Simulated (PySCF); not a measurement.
# NMR shielding calculation of CH3Cl3Si

CH3Cl3Si, SMILES C[Si](Cl)(Cl)Cl, computed with GIAO PBE0/pcSseg-1 NMR shielding, non-relativistic, gas phase (PySCF 2.14.0).

The geometry comes from this level: GFN2-xTB. Figures and captions count atoms from 1; the log counts them from 0 in places.

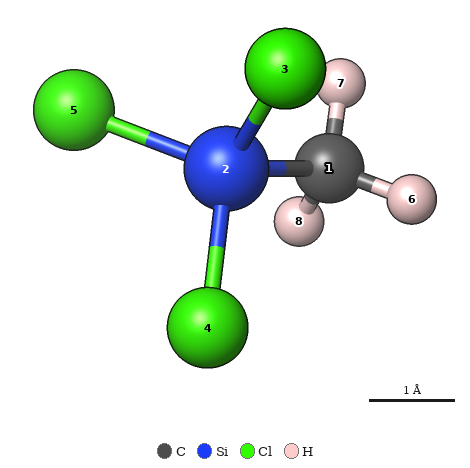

**Figure 1.** The structure as given in the input (ball-and-stick view, seen at a tilt; atoms are numbered from 1 in the order of the input).

The input:
```
{"job": {"kind": "nmr", "xc": "PBE0", "basis": "pcSseg-1", "pop": false}, "charge": 0, "multiplicity": 1}
C     -1.039735     0.131835    -0.157381
Si     0.828181    -0.095912     0.102322
Cl     1.740862     1.707171     0.184266
Cl     1.615182    -1.160525    -1.426827
Cl     1.172995    -1.082356     1.834134
H     -1.246542     0.660957    -1.083442
H     -1.483992     0.702295     0.653507
H     -1.550722    -0.825814    -0.204839
```

The first line tells a small driver script what to run in PySCF; the rest is the geometry in Å.

Run on 1 CPU thread, shared host.

Command:
```bash
OMP_NUM_THREADS=1 python <driver script> task.json out
```

The program's output:
```
coarse grid: 9448 points
cycle   1  E = -1709.3985364819  dE =  4.993e-01  |g| = 4.565e-01  |ddm| = 2.657e+00
cycle   2  E = -1709.3797104758  dE =  1.883e-02  |g| = 5.471e-01  |ddm| = 1.029e+00
cycle   3  E = -1709.4531839953  dE = -7.347e-02  |g| = 4.242e-02  |ddm| = 5.806e-01
cycle   4  E = -1709.4535693458  dE = -3.854e-04  |g| = 1.742e-02  |ddm| = 5.493e-02
cycle   5  E = -1709.4536461949  dE = -7.685e-05  |g| = 4.536e-03  |ddm| = 2.064e-02
cycle   6  E = -1709.4536513132  dE = -5.118e-06  |g| = 9.937e-04  |ddm| = 5.263e-03
final grid: 74488 points
cycle   7  E = -1709.4784418255  dE = -2.599e-05  |g| = 6.289e-03  |ddm| = 1.367e-02
cycle   8  E = -1709.4784398147  dE =  2.011e-06  |g| = 6.221e-03  |ddm| = 9.110e-03
cycle   9  E = -1709.4784491844  dE = -9.370e-06  |g| = 8.029e-04  |ddm| = 5.297e-03
cycle  10  E = -1709.4784493091  dE = -1.247e-07  |g| = 1.194e-04  |ddm| = 7.732e-04
cycle  11  E = -1709.4784493122  dE = -3.094e-09  |g| = 3.736e-05  |ddm| = 1.636e-04
cycle  12  E = -1709.4784493125  dE = -3.229e-10  |g| = 7.909e-06  |ddm| = 4.621e-05
```

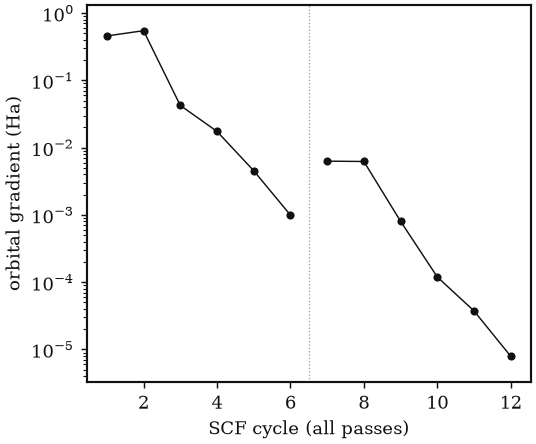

**Figure 2.** Convergence of the self-consistent field: orbital gradient against the SCF cycle. The dotted line marks the change from a coarse to the final integration grid. The first 6 cycles use a coarse grid, the final grid takes over at cycle 7, and the field converges after 12 cycles in all.

```
converged SCF energy = -1709.4784493125

GIAO shielding tensors (ppm)
atom      isotropic    diamagn.    paramagn.     s11        s22        s33       span
  0 C      172.991     255.177     -82.186    162.709    162.748    193.517     30.808
  1 Si     318.458     874.963    -556.505    311.613    311.707    332.053     20.440
  2 Cl     813.086    1147.479    -334.393    701.859    778.818    958.582    256.722
  3 Cl     813.168    1147.474    -334.306    702.014    778.825    958.664    256.651
  4 Cl     813.103    1147.502    -334.399    701.832    778.829    958.647    256.816
  5 H       30.873      30.285       0.588     26.738     28.412     37.469     10.731
  6 H       30.872      30.316       0.556     26.733     28.406     37.477     10.743
  7 H       30.871      30.310       0.561     26.734     28.405     37.474     10.740
```

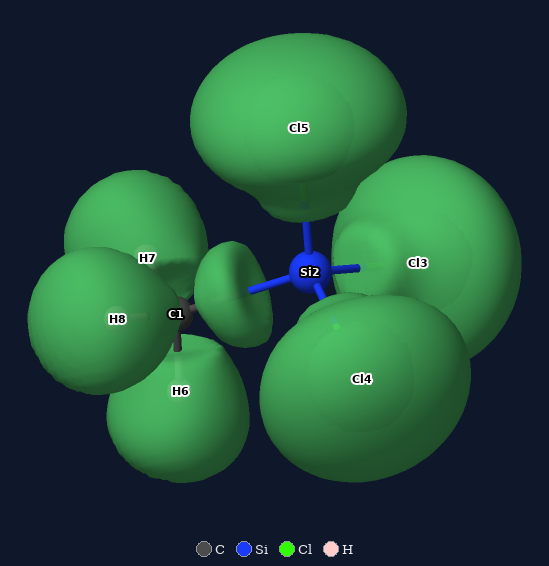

**Figure 3.** Isosurface of the electron localisation function at 0.75 (green), seen at an oblique angle. Only the valence region is drawn (cores and ρ < 0.01 e/Å³ removed). Values along some short contacts: Si–Cl (2.02 Å): the ELF peaks at about 0.90 between the atoms (a polar covalent bond).

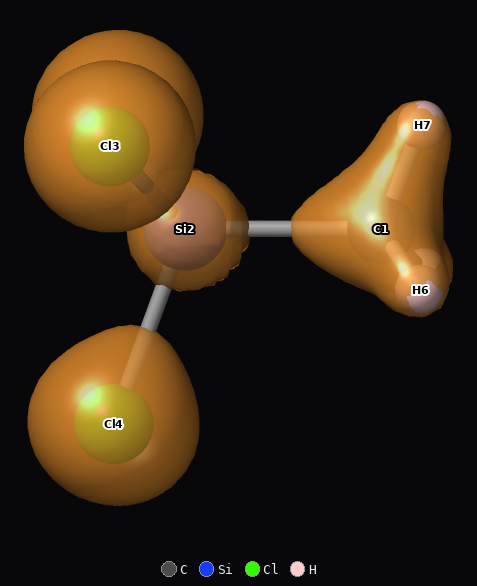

**Figure 4.** Isosurface of the total electron density at 1 e/Å³ (orange), seen face on. At this value the surface falls into five separate pieces. It is pinched off along the C–Si (1.90 Å) and Si–Cl (2.02 Å) contacts. On the grid the lowest density along these lines, outside the cores, is 0.81 e/Å³ (C–Si, 1.90 Å), 0.71 e/Å³ (Si–Cl, 2.02 Å) and 1.8 e/Å³ (C–H, 1.09 Å).

Summary:

- outcome: converged
- total energy: −1709.478449 hartree
- HOMO: −9.35 eV
- LUMO: 0.32 eV
- dipole moment: 1.99 D
- isotropic shielding, C: 173.0 ppm
- isotropic shielding, Si: 318.5 ppm
- isotropic shielding, Cl: 813.1 to 813.2 ppm
- isotropic shielding, H: 30.9 ppm
- wall time: 12 s
- peak memory: 0.61 GiB

Hardware used: one thread of AMD EPYC 7B13. The machine was shared with other jobs.
